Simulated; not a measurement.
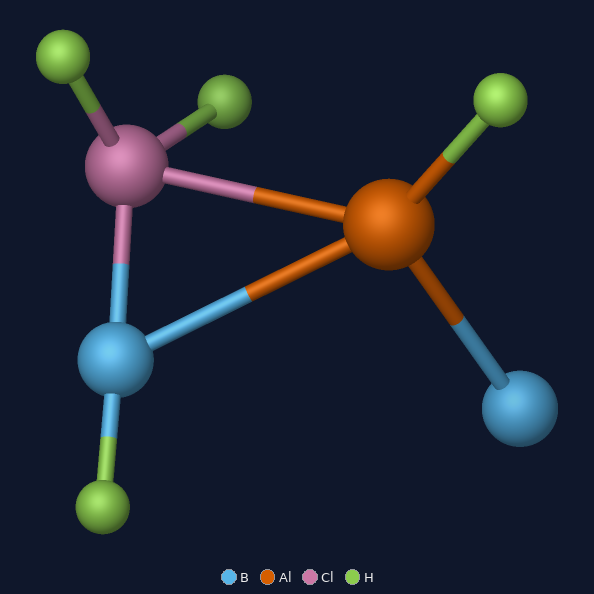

Starting geometry of the run.

The calculation was set up as follows.

```yaml
crystal:
  periodic: [false, false, false]
  atoms:
    - {symbol: B, position_ang: [-1.340250, -2.201881, -0.031812]}
    - {symbol: B, position_ang: [-0.558556, 0.806493, 1.005758]}
    - {symbol: Al, position_ang: [0.376618, -0.985967, -0.222197]}
    - {symbol: Cl, position_ang: [0.037271, 1.127761, -0.360800]}
    - {symbol: H, position_ang: [-0.437114, 0.618109, -1.493988]}
    - {symbol: H, position_ang: [1.224563, 1.726126, -0.395395]}
    - {symbol: H, position_ang: [-0.944217, 0.587860, 2.101112]}
    - {symbol: H, position_ang: [1.718035, -1.661850, -0.697435]}
basis:
  gaussian: {orbitals: def2-SVP}
hamiltonian: {xc: pbe, dispersion: d4}
relax: {f_tol: 0.03, max_steps: 250}
```

It was started with:

```sh
dft run in.yaml --threads 2 --pin off --events-out ev --progress --plain --max-ram 4352MiB
```

What the program printed (its end):

```
mean field -20519.00520167 eV, -754.0595328800 hartree, gradient 1.2e-5 eV, S^2 0.000000; 1 other end points of the search recorded, 0 dependent functions left out
the calculation of the forces begins
reference -20519.00523954 eV, -754.0595342717 hartree; 22, 22 occupied and 62, 62 virtual orbitals, 928 factors
Total energy: -20519.16736420 eV, -754.0654922430 hartree
Atom 0 at    -1.124337    -0.431595    -0.442202 Å, force     0.000075     0.001699     0.007628 eV/Å
Atom 1 at    -0.744027    -0.311165     0.985992 Å, force    -0.007672    -0.005074    -0.007791 eV/Å
Atom 2 at     1.103813    -0.052508    -0.293733 Å, force     0.011406    -0.002465    -0.000833 eV/Å
Atom 3 at     1.863014     1.890481    -0.705678 Å, force     0.000826     0.007626    -0.001378 eV/Å
Atom 4 at    -1.382377    -0.410951    -1.615384 Å, force    -0.007967    -0.003320    -0.019444 eV/Å
Atom 5 at    -1.370214     0.692939     0.298343 Å, force    -0.004401     0.004326     0.002287 eV/Å
Atom 6 at    -0.408705    -0.111729     2.122181 Å, force     0.007158     0.001575     0.017388 eV/Å
Atom 7 at     2.139184    -1.248820    -0.444276 Å, force     0.000574    -0.004368     0.002144 eV/Å
Dipole moment:    -0.135088    -0.021979     0.041167 e Å
```

Run time: a run of the calculation behind this (8 atoms in its input) took 56 s on 2 threads of Intel Xeon 6975P-C. The host was shared with other jobs. The program was a development build.
